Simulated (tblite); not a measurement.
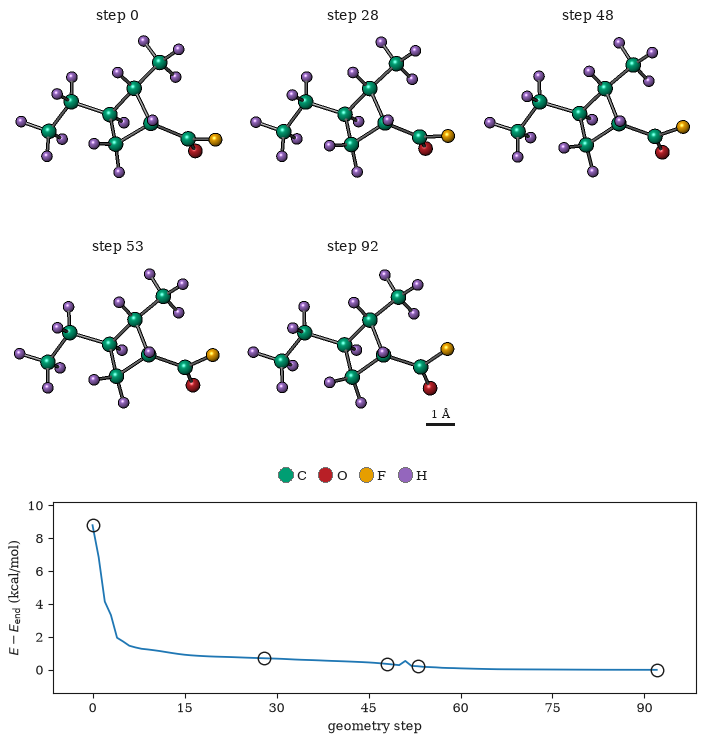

Frames of a relaxation of C8H13FO, marked on the history of the run. A ball-and-stick model, seen at a tilt.

Theory: tblite 0.8.0, GFN2-xTB geometry optimisation, gas phase. 

Question: What happens along the run?

Answer: The energy falls by 8.80 kcal/mol in 92 geometry steps. The largest move after the best rigid fit is that of the F atom, 0.79 Å. By element the largest moves are F 0.79 Å, O 0.48 Å, H 0.39 Å, C 0.20 Å. Some distances before and after: C–C 1.560 → 1.484 Å, C–O 1.228 → 1.180 Å, C–F 1.334 → 1.372 Å, C–H 1.106 → 1.087 Å. Among the angles between lasting bonds that change: C–C–C 118.9° → 112.7°, C–C–H 112.0° → 117.4°, C–C–F 115.1° → 110.6°. Groups turn about C–C by about 30°. From step 0 to 28: the O atom moves most (0.20 Å), energy −8.09 kcal/mol. From step 28 to 48: the F atom moves most (0.33 Å), energy −0.34 kcal/mol. From step 48 to 53: O and F atoms move most (0.11 Å), energy −0.14 kcal/mol. From step 53 to 92: O and F atoms move most (0.22 Å), energy −0.22 kcal/mol.

| step | E − E(0), kcal/mol |
| --- | --- |
| 0 | 0.00 |
| 1 | -1.94 |
| 2 | -4.65 |
| 3 | -5.47 |
| 4 | -6.85 |
| 5 | -7.08 |
| 6 | -7.33 |
| 7 | -7.44 |
| 8 | -7.52 |
| 9 | -7.56 |
| 10 | -7.60 |
| 14 | -7.83 |
| 19 | -7.98 |
| 23 | -8.03 |
| 27 | -8.08 |
| 32 | -8.15 |
| 36 | -8.21 |
| 40 | -8.27 |
| 45 | -8.35 |
| 49 | -8.47 |
| 53 | -8.58 |
| 57 | -8.67 |
| 62 | -8.73 |
| 66 | -8.76 |
| 70 | -8.77 |
| 75 | -8.78 |
| 79 | -8.79 |
| 83 | -8.79 |
| 88 | -8.80 |
| 92 | -8.80 |
